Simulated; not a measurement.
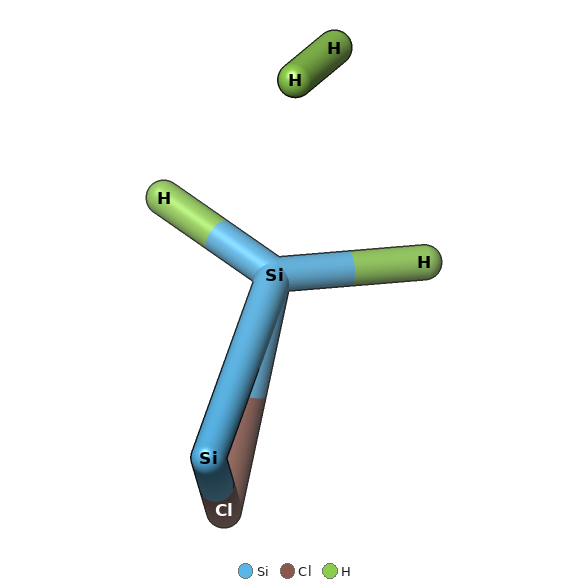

The species has charge +1 and is a spin singlet. Computed geometry: PBE0-D4/def2-TZVP optimisation. No frequency run is at hand to confirm it as a minimum. Level of theory: RKS PBE0-D4/def2-TZVPP.

Estimate the HOMO energy (Kohn–Sham orbital).

−12.59 eV.

Estimate the dispersion correction.

−12.6 kJ/mol.

Give the HOMO–LUMO gap at this level.

3.90 eV.

Run time: the PBE0-D4/def2-TZVPP run behind this (7 atoms in its input) needed 2.4 s on 2 threads of Arm Neoverse V2. The host was shared, so the time is rough. The program was a development build.
